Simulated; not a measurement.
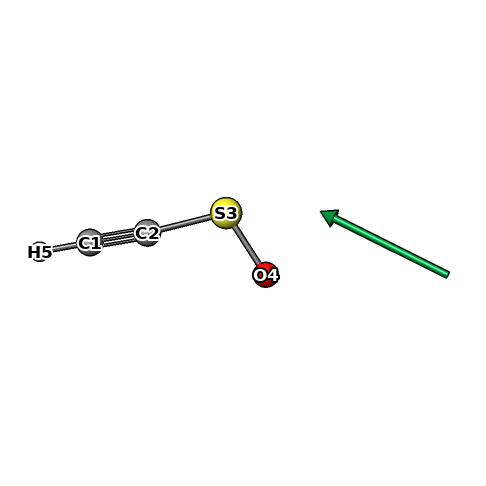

The arrow beside the molecule shows the direction of the dipole moment, from the negative to the positive end (its length means nothing). State: neutral, doublet. The computed structure is the end point of a PBE0-D4/def2-TZVP optimisation. No frequency run is at hand to confirm it as a minimum. Level of theory: UKS PBE0-D4/def2-TZVP.

How large is the dipole moment?

Answer. 2.88 D; it points from the side of O4 to the side of H5 (the outermost atoms at the two ends).

Run time: the PBE0-D4/def2-TZVP relaxation behind this (5 atoms in its input) took 20 s on 2 threads of Arm Neoverse V2. The host was shared with other jobs. The program was a development build.
